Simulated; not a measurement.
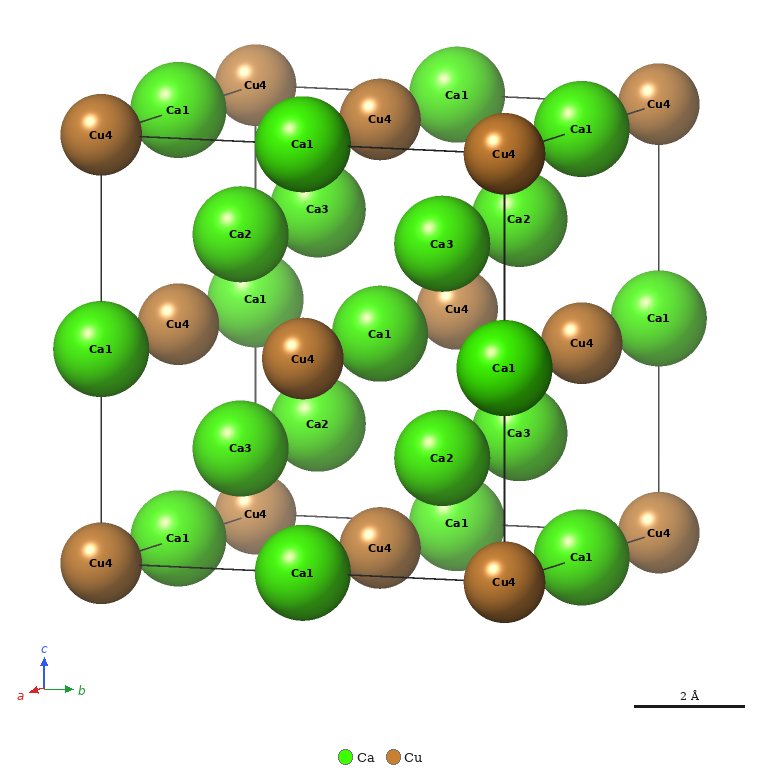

Figure 1. The input geometry (spheres-only view of the cell 4 times as large as that of the calculation, set on its symmetry axes, seen slightly off an axis; atoms are numbered from 1 in the order of the input).

**Single-point calculation, with input and output: Ca3Cu**

System: Ca3Cu (Fm-3m, 4 atoms in the cell).
Method: DFT, PBE, plane waves, PAW, no spin polarisation.

The structure was made by swapping elements on the sites of another compound; it need not be a known phase. Figures and captions count atoms from 1; the log counts them from 0 in places.

### The program's output
```
Engine: dft, aarch64-unknown-linux-gnu
Pseudopotentials: kind: paw
Pseudopotential: Ca, paw, valence charge 10, recommended cutoff 420 eV (normal), Ca.paw
Pseudopotential: Cu, paw, valence charge 19, recommended cutoff 420 eV (normal), Cu.paw
Functional definition: PBE
  parameter kappa = 0.804
  parameter beta = 0.06672455060314922
  exchange = pbe_x(kappa = kappa, mu = beta*pi^2/3)
  correlation = pbe_c(beta = beta)
Crystal: 4 atoms, lattice volume = 123.042 Å³
Basis set: ecut = 420 eV, 2421 PW (Γ), exchange–correlation on 80×80×80 points (8 copies of the dense FFT grid, shifted against one another)
Bands: 30, of which v1, the nominal top of the filled ones, is band 25 counted from 1 (24 counted from 0)
Symmetry: 48 space group operations
Space group: Fm-3m (ITA 225), of the structure as read, at distance tolerance 5.0e-5 Å
k-points: 47 of 1000
Non-local potential: Ca, projectors of the file, l = 0: 3, l = 1: 2, l = 2: 2
Non-local potential: Cu, projectors of the file, l = 0: 3, l = 1: 2, l = 2: 3, l = 3: 1
PAW form: soft (Blöchl's): semilocal exchange-correlation on the pseudo side does not see the compensation charge
PAW one-centre angular grid: Ca, 110 points (default); XC on 64 Gauss nodes
PAW one-centre angular grid: Cu, 590 points (default); XC on 64 Gauss nodes
Initial density: superposition of atomic densities (neutral atoms: chi_scale 0, normalization atom), corrected by the library's trained network
Initial wavefunctions: pseudopotential atomic-orbital guess
Functional: x = pbe(κ = 0.804, μ = 0.2195149727645171), c = pbe(β = 0.06672455060314922)
SCF iter   1: F=—  HF=-12074.926760 eV  |F-HF|=—  |Δ(HF+E_count)|=         —  Δρ=1.19e-3  dr2=1.96e-3  ethr=1.77e-3  ⟨swp⟩=8.4  Hψ=6610  notcnv=0
preconditioner: auto → Kerker (q_TF=auto, 2.340 Å⁻¹)  [metal: Δε(μ)=0.007 eV  Ē_g=3.014 eV  σ=0.150 eV  W_gap=0.03  n_scr=26 (ndim 8)  ℏωp=13.8 eV  f_vac=0.000  D(μ)=5.75/eV (n_scr^D=58)]
SCF iter   2: F=—  HF=-12074.928028 eV  |F-HF|=—  |Δ(HF+E_count)|=   1.27e-3  S|Δr|=    0.00e0  Δρ=1.06e-3  dr2=1.99e-3  ethr=4.01e-6  ⟨swp⟩=2.1  Hψ=2757  notcnv=0
SCF iter   3: F=—  HF=-12074.927918 eV  |F-HF|=—  |Δ(HF+E_count)|=   1.10e-4  S|Δr|=    0.00e0  Δρ=4.93e-4  dr2=6.08e-4  ethr=4.01e-6  ⟨swp⟩=2.0  Hψ=1590  notcnv=0
SCF iter   4: F=—  HF=-12074.927820 eV  |F-HF|=—  |Δ(HF+E_count)|=   9.83e-5  S|Δr|=    0.00e0  Δρ=1.67e-4  dr2=5.19e-5  ethr=1.24e-6  ⟨swp⟩=2.0  Hψ=1804  notcnv=0  defer=3
SCF iter   5: F=—  HF=-12074.927814 eV  |F-HF|=—  |Δ(HF+E_count)|=   6.01e-6  S|Δr|=    0.00e0  Δρ=2.01e-4  dr2=4.03e-5  ethr=1.06e-7  ⟨swp⟩=2.0  Hψ=1825  notcnv=0  defer=4
SCF iter   6: F=—  HF=-12074.927812 eV  |F-HF|=—  |Δ(HF+E_count)|=   1.65e-6  S|Δr|=    0.00e0  Δρ=3.47e-5  dr2=1.77e-6  ethr=8.22e-8  ⟨swp⟩=1.7  Hψ=1507  notcnv=0  defer=3
SCF iter   7: F=—  HF=-12074.927812 eV  |F-HF|=—  |Δ(HF+E_count)|=   6.39e-8  S|Δr|=    0.00e0  Δρ=1.50e-5  dr2=3.65e-7  ethr=3.61e-9  ⟨swp⟩=2.0  Hψ=1646  notcnv=0  defer=1
SCF iter   8: F=-12074.927812 eV  HF=-12074.927812 eV  |F-HF|=3.70e-9  |Δ(HF+E_count)|=   2.79e-8  S|Δr|=    0.00e0  Δρ=1.49e-6  dr2=3.69e-9  ethr=2.04e-10  ⟨swp⟩=6.1  Hψ=5578  notcnv=0
SCF 1 converged in 8 iterations: F = -12074.927812 eV  dr2 = 3.69e-9
  greatest PAW one-centre occupation: 1.000 electrons in one spin orbital (limit 2), on the Cu atom at site 3 (counted from 0), in its partial waves of l = 0
```

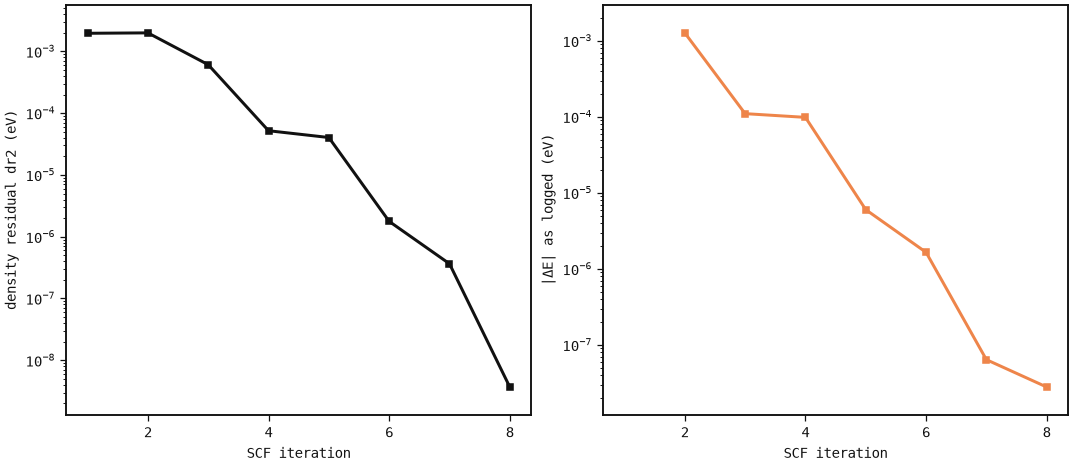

Figure 2. Convergence of the self-consistent field: density residual dr2 and size of the energy change against the SCF iteration. The residual falls almost steadily, with no more than small rises.

```
SCF converged after 8 iterations
Stability not checked: this state was not tested for a lower state beside it, because cold or Methfessel-Paxton smearing, or corrected tetrahedra, fill the levels in a way that the test cannot read (fill_not_monotonic; see scf.lower_state_search)
Free energy (F): -12074.927812 eV
Harris-Foulkes:  -12074.927812 eV  (|F-HF|=3.70e-9)
Internal energy: -12074.914303 eV  (E = F + TS)
E sigma→0 (E₀):  -12074.923309 eV
Entropy (-TS):   -0.013509 eV (-3.377 meV/atom)
Fermi energy:    6.841368 eV
--- Per-component energies (eV) ---
  E_band       = -1000.260205
  E_kinetic    = 1129.301137
  E_local      = -8285.907205  (includes V_loc(G=0)·N_el)
  E_nonlocal   = 584.935263
  E_hartree    = 3423.641521
  E_xc         = -496.987611
  E_vxc        = -623.281794  (∫ρ·V_xc dr)
  E_paw        = -4241.610843  (= ΣΔE_a)
  E_vpaw       = -652.592467  (= ΣTr[D̂ρ^β])
  E_aug_tail   = 0.000246  (compensation charges beyond the density's cutoff)
  E_ewald      = -4188.286811
  E_smearing   = -0.013509  (= −TS)
  E_closure    = 0.000000  (closes the sum)
  Σ components = -12074.927812   (vs F -12074.927812, Δ=0.00e0)
--- Forces (eV/Å), atoms counted from 1 ---
  atom   1  Ca     0.00000000    -0.00000000     0.00000000
  atom   2  Ca     0.00000000     0.00000000     0.00000000
  atom   3  Ca     0.00000000     0.00000000     0.00000000
  atom   4  Cu     0.00000000     0.00000000    -0.00000000
  max |Σ_I F_I| component: 4.63e-17 eV/Å
--- Stress (GPa, compression-positive) ---
        0.031061      -0.000000       0.000000
        0.000000       0.031061       0.000000
        0.000000      -0.000000       0.031061
  P = ⅓ Tr σ = 0.0311 GPa (0.311 kbar)
--- Band table (eV; the first three rows and the last of 47) ---
  k-point 0: bands = ["-105.2243", "-62.6009", "-62.6009", "-62.6009", "-35.1177", "-34.8278", "-34.8199", "-16.1700", "-16.1700", "-16.1700", "-15.8676", "-15.8676", "-15.8676", "-15.7841", "-15.7841", "-15.7841", "2.0219", "4.5755", "4.5755", "4.6055", "4.6055", "4.6055", "7.0474", "7.0474", "7.0474", "7.3829", "7.3829", "8.0077", "8.0077", "8.0077"]
  k-point 1: bands = ["-105.2243", "-62.6009", "-62.6009", "-62.6009", "-35.1173", "-34.8279", "-34.8202", "-16.1714", "-16.1714", "-16.1707", "-15.8652", "-15.8652", "-15.8621", "-15.7893", "-15.7850", "-15.7850", "2.1043", "4.5800", "4.5800", "4.6017", "4.6079", "4.6079", "6.7858", "6.9979", "6.9979", "7.4711", "7.4711", "7.9461", "8.0055", "8.0055"]
  k-point 2: bands = ["-105.2243", "-62.6009", "-62.6009", "-62.6009", "-35.1165", "-34.8278", "-34.8211", "-16.1752", "-16.1752", "-16.1720", "-15.8588", "-15.8588", "-15.8484", "-15.8032", "-15.7878", "-15.7878", "2.3465", "4.5899", "4.5899", "4.5927", "4.6164", "4.6164", "6.1958", "6.9201", "6.9201", "7.6519", "7.6519", "7.8152", "8.0094", "8.0094"]
  k-point 46: bands = ["-105.2243", "-62.6009", "-62.6009", "-62.6009", "-35.1133", "-34.8268", "-34.8255", "-16.2038", "-16.1829", "-16.1650", "-15.8795", "-15.8170", "-15.8111", "-15.8086", "-15.8033", "-15.8013", "4.1060", "4.4726", "4.5036", "4.5406", "4.6521", "4.6543", "5.2838", "5.7494", "5.8343", "7.6069", "7.8148", "7.9920", "8.4310", "8.6000"]
```

This output came from the following input.

### Input
```yaml
crystal:
  lattice:
    - [0.0, 3.9476708118, 3.9476708118]
    - [3.9476708118, 0.0, 3.9476708118]
    - [3.9476708118, 3.9476708118, 0.0]
  atoms:
    - { symbol: Ca, position: [0.5, 0.5, 0.5] }
    - { symbol: Ca, position: [0.25, 0.25, 0.25] }
    - { symbol: Ca, position: [0.75, 0.75, 0.75] }
    - { symbol: Cu, position: [0.0, 0.0, 0.0] }
basis:
  ecutwfc: 420
kpoints:
  mp_grid: { grid: [10, 10, 10] }
hamiltonian:
  xc: pbe
scf:
  occupations: { method: cold, width: 0.15 }
output:
  forces: true
  eigenvalues: true
  stress: true
```

Command:
```bash
dft run input.yaml --threads 1 --pin off --max-ram 2560MiB --backend cpu --events-out ev --progress --plain --runs-dir out
```

### Results in brief

| quantity | value |
| --- | --- |
| outcome | converged |
| space group (tolerance 0.01 Å) | Fm-3m (225) |
| electrons treated | 49 |
| free energy | −12074.9278 eV |
| Fermi energy | 6.841 eV |
| gap on the k-point mesh | none (metallic) |
| pressure | 0.03 GPa |
| largest force (length of the vector) | under 0.001 eV/Å |
| hardware | 1 thread of Arm Neoverse V1, 112 GiB of memory available, shared host |
| wall time | 12 s |
| peak memory | 0.43 GiB |

### Notes

Settings chosen away from the usual ones: scf.occupations.method set to cold (from gaussian); scf.occupations.width set to 0.15 (from 0.1).
